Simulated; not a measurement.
Nb2N: single-point calculation

System: Nb2N (slab, 3 atoms in the cell).
Method: DFT, PBE, dispersion d3bj, plane waves, PAW, spin-polarised.

Some settings of this run were made unusual or wrong on purpose. Figures and captions count atoms from 1; the log counts them from 0 in places.

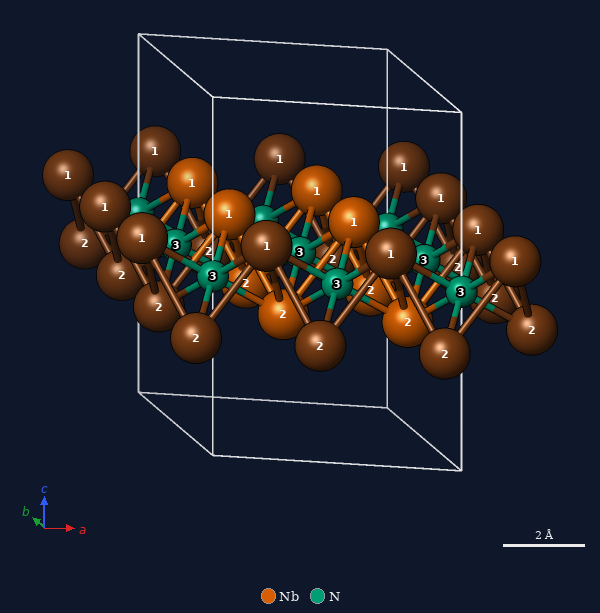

Figure 1. The structure (ball-and-stick view of the 2 × 2 repeat of the cell, with the vacuum cut short, seen slightly off an axis; neighbours outside the cell are drawn fainter; atoms are numbered from 1 in the order of the input).

### What the run reported

| quantity | value |
| --- | --- |
| outcome | converged |
| electrons treated | 31 |
| free energy | −9489.2127 eV |
| Fermi energy | −4.602 eV |
| gap on the k-point mesh | none (metallic) |
| net moment of the cell | 0.00 μB |
| integrated absolute moment | 0.00 μB |
| largest force (length of the vector) | 0.010 eV/Å |
| hardware | 1 thread of Intel Xeon @ 2.50GHz (Skylake/Cascade Lake), 64 GiB of memory available, shared host |
| wall time | 2.9 min |
| peak memory | 1.5 GiB |

### Notes

The input was spoiled on purpose: an impossible spin (`magnetization`). The run converged; whether the setting changed the result can't be told without a sound run beside it. Warnings of the run: some starting moments were not kept.

### Input
```yaml
crystal:
  lattice:
    - [3.178819685, 0.0, 0.0]
    - [-1.5894098425, 2.698959413, 0.0]
    - [0.0, 0.0, 30.0]
  atoms:
    - { symbol: Nb, position: [0.3337234759, 0.6674469519, 0.5372673084] }
    - { symbol: Nb, position: [0.6662765241, 0.3325530481, 0.4627326916] }
    - { symbol: "N", position: [0.0, 0.0, 0.5] }
  periodic: [true, true, false]
basis:
  ecutwfc: 420
kpoints:
  mp_grid: { grid: [18, 18, 1] }
hamiltonian:
  xc: pbe
  dispersion: d3bj
scf:
  occupations: { method: gaussian, width: 0.1 }
  max_iter: 50
output:
  forces: true
  eigenvalues: true
  stress: true
magnetization:
  spin_polarized: true
  initial_magnetization: 40
```

Launch command:
```bash
dft run input.yaml --threads 1 --pin off --max-ram 2560MiB --backend cpu --events-out ev --progress --plain --runs-dir out
```

### Log
```
Warning: where an SCF of this run starts from atoms to list the orders of its open shells, Nb (sites 0, 1, from 0) starts with 4.00 μB on its 4d shell and 1.00 μB on its 5s shell, in the place of the 13.33 μB that the deck gives it: its open shells can hold no more by Hund's first rule. To start from spheres of the given moment, type scf.initial_density.shell_occupations: []
Warning: where an SCF of this run starts from atoms to list the orders of its open shells, N (site 2, from 0) starts with 3.00 μB on its 2p shell, in the place of the 13.33 μB that the deck gives it: its open shells can hold no more by Hund's first rule. To start from spheres of the given moment, type scf.initial_density.shell_occupations: []
Engine: dft, x86_64-unknown-linux-gnu
Pseudopotentials: kind: paw
Pseudopotential: Nb, paw, valence charge 13, recommended cutoff 420 eV (normal), Nb.paw
Pseudopotential: N, paw, valence charge 5, recommended cutoff 420 eV (normal), N.paw
Functional definition: PBE
  parameter kappa = 0.804
  parameter beta = 0.06672455060314922
  exchange = pbe_x(kappa = kappa, mu = beta*pi^2/3)
  correlation = pbe_c(beta = beta)
Crystal: 3 atoms, lattice volume = 257.385 Å³
Basis set: ecut = 420 eV, 4993 PW (Γ), exchange–correlation on 48×48×432 points (8 copies of the dense FFT grid, shifted against one another)
Bands: 43, of which v1, the nominal top of the filled ones, is band 16 counted from 1 (15 counted from 0)
Symmetry: 4 space group operations
Space group: C2/m (ITA 12), of the structure as read, at distance tolerance 6.4e-5 Å
Magnetic group: BNS 12.58 (UNI 65), of the structure as read, at distance tolerance 6.4e-5 Å
k-points: 91 of 324
Non-local potential: Nb, projectors of the file, l = 0: 3, l = 1: 2, l = 2: 2, l = 3: 1
Non-local potential: N, projectors of the file, l = 0: 2, l = 1: 2, l = 2: 1
PAW form: soft (Blöchl's): semilocal exchange-correlation on the pseudo side does not see the compensation charge
PAW one-centre angular grid: Nb, 590 points (default); XC on 64 Gauss nodes
PAW one-centre angular grid: N, 110 points (default); XC on 64 Gauss nodes
Initial density: superposition of atomic densities (neutral atoms: chi_scale 0, normalization atom)
Starting moments: Σ|m| = 40 μB on 3 of 3 sites
Initial wavefunctions: pseudopotential atomic-orbital guess
Functional: x = pbe(κ = 0.804, μ = 0.2195149727645171), c = pbe(β = 0.06672455060314922)
SCF iter   1: F=—  HF=-9486.622626 eV  |F-HF|=—  |Δ(HF+E_count)|=         —  Δρ=7.51e-2 (↑6.88e-2 ↓7.51e-2)  dr2=6.05e0  dr2_m=1.17e1  M=2.217 μB ∫|m|=2.217 μB  β_m=0.30  ethr=3.10e-3  ⟨swp⟩=22.5  Hψ=87363  notcnv=0  defer=189
Mixer restart at iter 1: flushing history
preconditioner: auto → LDOS  [metal: Δε(μ)=0.001 eV  Ē_g=13.188 eV  σ=0.100 eV  W_gap=0.01  n_scr=18 (ndim 8)  ℏωp=8.3 eV  f_vac=0.753  D(μ)=3.45/eV (n_scr^D=14)]
spin=Collinear: LDOS preconditioning applied to the charge; magnetization (m = ρ↑ − ρ↓) channel mixes plain (no charge-response kernel on spin).
SCF iter   2: F=—  HF=-9486.687674 eV  |F-HF|=—  |Δ(HF+E_count)|=   6.50e-2  Δρ=5.36e-2 (↑5.00e-2 ↓5.36e-2)  dr2=2.31e0  dr2_m=6.10e0  M=1.917 μB ∫|m|=1.917 μB  β_m=0.65  ethr=3.10e-3  ⟨swp⟩=3.9  Hψ=18062  notcnv=0  defer=1797
SCF iter   3: F=—  HF=-9489.019345 eV  |F-HF|=—  |Δ(HF+E_count)|=    2.33e0  Δρ=7.09e-3 (↑7.09e-3 ↓7.06e-3)  dr2=9.70e-2  dr2_m=9.31e-2  M=0.448 μB ∫|m|=0.496 μB  β_m=0.68  ethr=3.10e-3  ⟨swp⟩=4.0  Hψ=18702  notcnv=0  defer=1797
SCF iter   4: F=—  HF=-9489.148511 eV  |F-HF|=—  |Δ(HF+E_count)|=   1.29e-1  Δρ=3.12e-3 (↑2.58e-3 ↓3.12e-3)  dr2=1.89e-2  dr2_m=1.57e-2  M=0.199 μB ∫|m|=0.258 μB  β_m=0.84  ethr=3.13e-4  ⟨swp⟩=4.0  Hψ=19059  notcnv=0  defer=1770
SCF iter   5: F=—  HF=-9489.209023 eV  |F-HF|=—  |Δ(HF+E_count)|=   6.05e-2  Δρ=8.36e-4 (↑7.42e-4 ↓8.36e-4)  dr2=3.62e-3  dr2_m=8.10e-4  M=0.038 μB ∫|m|=0.069 μB  β_m=0.82  ethr=6.09e-5  ⟨swp⟩=4.0  Hψ=18807  notcnv=0  defer=1770
SCF iter   6: F=—  HF=-9489.211233 eV  |F-HF|=—  |Δ(HF+E_count)|=   2.21e-3  Δρ=2.85e-4 (↑2.31e-4 ↓2.85e-4)  dr2=1.06e-4  dr2_m=1.37e-4  M=0.021 μB ∫|m|=0.036 μB  β_m=0.91  ethr=1.17e-5  ⟨swp⟩=3.4  Hψ=16030  notcnv=0  defer=1762
SCF iter   7: F=—  HF=-9489.212215 eV  |F-HF|=—  |Δ(HF+E_count)|=   9.81e-4  Δρ=6.95e-5 (↑5.94e-5 ↓6.95e-5)  dr2=1.20e-5  dr2_m=7.08e-6  M=0.005 μB ∫|m|=0.009 μB  β_m=0.89  ethr=3.41e-7  ⟨swp⟩=4.6  Hψ=16820  notcnv=0  defer=1762
SCF iter   8: F=—  HF=-9489.212687 eV  |F-HF|=—  |Δ(HF+E_count)|=   4.73e-4  Δρ=2.25e-5 (↑2.17e-5 ↓2.25e-5)  dr2=2.21e-7  dr2_m=1.04e-6  M=0.002 μB ∫|m|=0.003 μB  β_m=0.94  ethr=3.86e-8  ⟨swp⟩=4.2  Hψ=13826  notcnv=0  defer=1762
SCF iter   9: F=—  HF=-9489.212695 eV  |F-HF|=—  |Δ(HF+E_count)|=   7.18e-6  Δρ=4.34e-6 (↑4.34e-6 ↓3.71e-6)  dr2=3.87e-8  dr2_m=2.41e-8  M=0.000 μB ∫|m|=0.000 μB  β_m=0.97  ethr=7.13e-10  ⟨swp⟩=4.9  Hψ=15326  notcnv=0  defer=1762
SCF iter  10: F=—  HF=-9489.212695 eV  |F-HF|=—  |Δ(HF+E_count)|=   1.67e-7  Δρ=1.30e-6 (↑1.04e-6 ↓1.30e-6)  dr2=5.32e-9  dr2_m=2.35e-9  M=0.000 μB ∫|m|=0.000 μB  β_m=0.98  ethr=1.25e-10  ⟨swp⟩=4.4  Hψ=14727  notcnv=0  defer=1762
SCF iter  11: F=—  HF=-9489.212695 eV  |F-HF|=—  |Δ(HF+E_count)|=   2.13e-8  Δρ=4.17e-7 (↑4.17e-7 ↓3.00e-7)  dr2=3.56e-10  dr2_m=2.06e-10  M=0.000 μB ∫|m|=0.000 μB  β_m=0.97  ethr=1.72e-11  ⟨swp⟩=3.7  Hψ=13452  notcnv=0  defer=1762
SCF iter  12: F=-9489.212695 eV  HF=-9489.212695 eV  |F-HF|=6.37e-11  |Δ(HF+E_count)|=   1.93e-9  Δρ=9.08e-8 (↑8.99e-8 ↓9.08e-8)  dr2=5.62e-11  dr2_m=7.47e-12  M=0.000 μB ∫|m|=0.000 μB  ethr=1.15e-12  ⟨swp⟩=23.5  Hψ=74246  notcnv=0
SCF 1 converged in 12 iterations: F = -9489.212695 eV  dr2 = 5.62e-11
  greatest PAW one-centre occupation: 0.998 electrons in one spin orbital (limit 2), on the Nb atom at site 1 (counted from 0), in its partial waves of l = 0
```

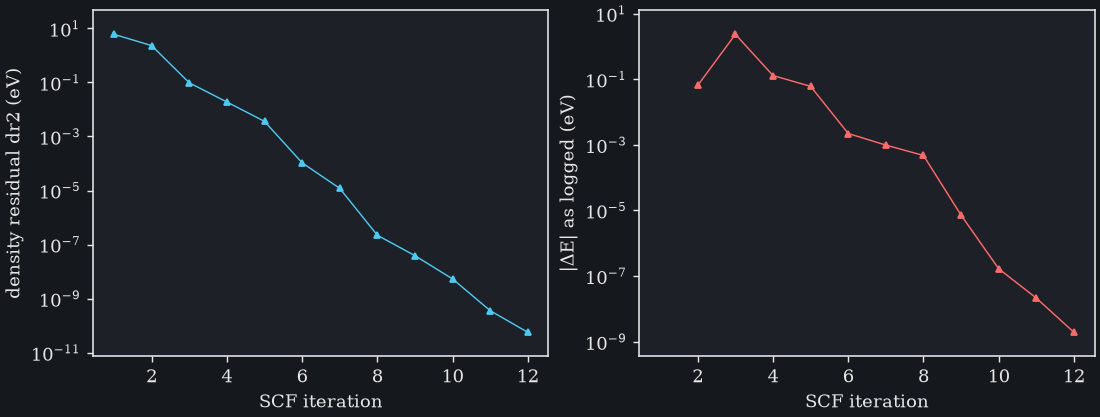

Figure 2. Convergence of the self-consistent field: density residual dr2 and size of the energy change against the SCF iteration. The residual falls at every step.

```
WARN: the starting moments were not kept: the SCF closed with an absolute magnetisation of 6.0e-6 μB, where they sum to 40 μB in size (3 sites). That is at most 0.1 of that sum. Measured as dr2_m measures the in/out step, that magnetisation stands 3.2e-12 eV from none, at or under the dr2_threshold of 1.0e-7 eV: it is no larger than a step whose dr2_m would equal this threshold. The system may hold no moment; this SCF shows only that its start led to no more than that. To try another start: raise the starting moments (crystal.atoms[].spin, magnetization.per_species, magnetization.initial_magnetization, or on a non-collinear deck that types none of these the spinor_matrix: blocks that start its atoms; where the total moment is fixed, keep their sum and leave initial_magnetization as it is; typed ones take the place of any that the run laid by itself, positive ones on a crystal's lanthanoids without a Hubbard term where scf.initial_density.shell_occupations: [] is typed) or, if the notice of its spin-set hold's release reads "site moments contracting" or "site moments show no strong build", lengthen the hold (scf.mixing.spin_hold: { on: { confirm: 4 } }). Each may lead to a state that holds a moment. A second SCF, from the converged charge density, with the starting moments and any scf.initial_density.shell_occupations laid on it anew, would have followed, and was not run: the deck does not ask for one (magnetization.retry_lost_moments is false, the default). To let it run, set magnetization.retry_lost_moments: true and run the deck again, where that key's refused combinations let it; where memory then withholds it, that run's warning says so.
SCF converged after 12 iterations
Magnetization: 0.0000 μB (15.5000 up, 15.5000 down)
Absolute magnetization: 0.0000 μB (∫|ρ↑−ρ↓|, with the PAW one-centre terms)
Spin contamination: 0.0000 ħ² per cell (⟨S²⟩ above its minimum at these occupations)
Per-site moments (μB) at R_I (Å): [(4.2988544874389414e-7, 0.8745635346464785), (4.2988544873444517e-7, 0.8745635346464785), (-5.077459057296744e-7, 0.8745635346464785)]
Free energy (F): -9489.212695 eV
Harris-Foulkes:  -9489.212695 eV  (|F-HF|=6.37e-11)
Internal energy: -9489.206148 eV  (E = F + TS)
E sigma→0 (E₀):  -9489.209421 eV
Entropy (-TS):   -0.006547 eV (-2.182 meV/atom)
Fermi energy:    -4.601519 eV
--- Per-component energies (eV) ---
  E_band       = -824.040039
  E_kinetic    = 918.701070
  E_local      = -64435.133929  (includes V_loc(G=0)·N_el)
  E_nonlocal   = 284.293810
  E_hartree    = 31570.805703
  E_xc         = -409.656356
  E_vxc        = -500.344827  (∫ρ·V_xc dr)
  E_paw        = -6273.460422  (= ΣΔE_a)
  E_vpaw       = -233.167424  (= ΣTr[D̂ρ^β])
  E_aug_tail   = 0.000112  (compensation charges beyond the density's cutoff)
  E_ewald      = 28856.185134
  E_disp       = -0.941271  (pairwise vdW)
  E_smearing   = -0.006547  (= −TS)
  E_closure    = -0.000000  (closes the sum)
  Σ components = -9489.212695   (vs F -9489.212695, Δ=0.00e0)
--- Forces (eV/Å), atoms counted from 1 ---
  atom   1  Nb     0.00000000     0.00965196    -0.00069210
  atom   2  Nb     0.00000000    -0.00965196     0.00069210
  atom   3  N      0.00000000     0.00000000     0.00000000
  max |Σ_I F_I| component: 0.00e0 eV/Å
--- 2D stress c σ (N/m, compression-positive) ---
       -3.563099       0.000000       0.000000
        0.000000      -0.978142       0.000000
        0.000000       0.000000       0.000000
  P = ½ c Tr σ = -2.2706 N/m
--- Band table (eV; the first three rows and the last of 182) ---
  k-point 0 ↑: bands = ["-60.1674", "-60.0035", "-36.8102", "-35.9279", "-35.9133", "-35.9074", "-35.8029", "-35.7766", "-20.9683", "-12.2192", "-11.1062", "-10.9839", "-6.1844", "-5.6627", "-5.4142", "-5.2045", "-5.1142", "-3.6384", "-3.5447", "-3.1041", "-2.5544", "-2.3711", "-1.0656 (-1.0659°)", "-0.2770 (-0.2924°)", "0.2330", "0.6073", "0.7628", "0.8027", "1.2019", "2.3371", "2.7579", "4.3767", "4.7977", "6.8602", "7.2590", "8.1134", "9.7422", "9.9680", "11.4033", "11.6603", "11.8131", "12.9578", "13.8263"]
  k-point 1 ↑: bands = ["-60.1639", "-60.0022", "-36.8050", "-35.9593", "-35.9374", "-35.8876", "-35.8034", "-35.7914", "-20.9537", "-12.1506", "-11.0895", "-11.0384", "-6.0915", "-5.6826", "-5.6063", "-5.1072", "-5.0906", "-3.8909", "-3.6747", "-2.6085", "-2.4545", "-2.4038", "-0.9274 (-0.9278°)", "-0.2067 (-0.2225°)", "0.2819", "0.6134", "0.7136", "0.8706", "1.3406", "2.4037", "2.8536", "4.4411", "4.8776", "6.9210", "7.3282", "8.1855", "9.7907", "10.0136", "11.2737", "11.4012", "11.7001", "13.0201", "13.1981"]
  k-point 2 ↑: bands = ["-60.1537", "-59.9988", "-36.7902", "-36.0377", "-35.9630", "-35.8903", "-35.8271", "-35.8061", "-20.9146", "-11.9602", "-11.1697", "-11.0446", "-6.0922", "-5.8808", "-5.4438", "-5.2648", "-5.0096", "-3.9764", "-3.7071", "-2.6363", "-2.2342", "-1.7326 (-1.7326°)", "-0.6221 (-0.6227°)", "-0.0045 (-0.0207°)", "0.3046 (0.2456°?)", "0.6359", "0.7694", "1.0753", "1.6732", "2.6039", "3.1361", "4.6329", "5.1170", "7.0975", "7.5321", "8.3808", "9.8716", "10.0402", "10.6448", "10.9415", "11.6045", "12.0953", "13.1985"]
  k-point 90 ↓: bands = ["-60.0413", "-59.9842", "-36.6973", "-36.5043", "-36.3730", "-36.0632", "-35.9832", "-35.8893", "-20.6989", "-11.4100", "-11.0409", "-10.4095", "-6.9538", "-6.1623", "-5.4100", "-4.3954", "-3.4201", "-2.9157", "-2.2936", "-1.8582", "-0.4155", "0.1343", "1.0500", "1.4274", "3.1176 (3.1160°)", "3.4819 (3.4674°)", "3.9297", "4.3828", "4.5728", "4.9919", "5.5815", "5.6364", "6.1534", "6.5002", "7.1072", "7.7422", "7.8771", "8.1638", "8.6322", "8.8044", "9.0557", "9.2387", "9.2560"]
  ° read free of the cell's end (the report's vacuum.weakly_bound_levels)
  °? not known for the slab's own: over its row's bound_up_to_ev there, or no deeper under its free states than its continued_xc_part_ev in size
```
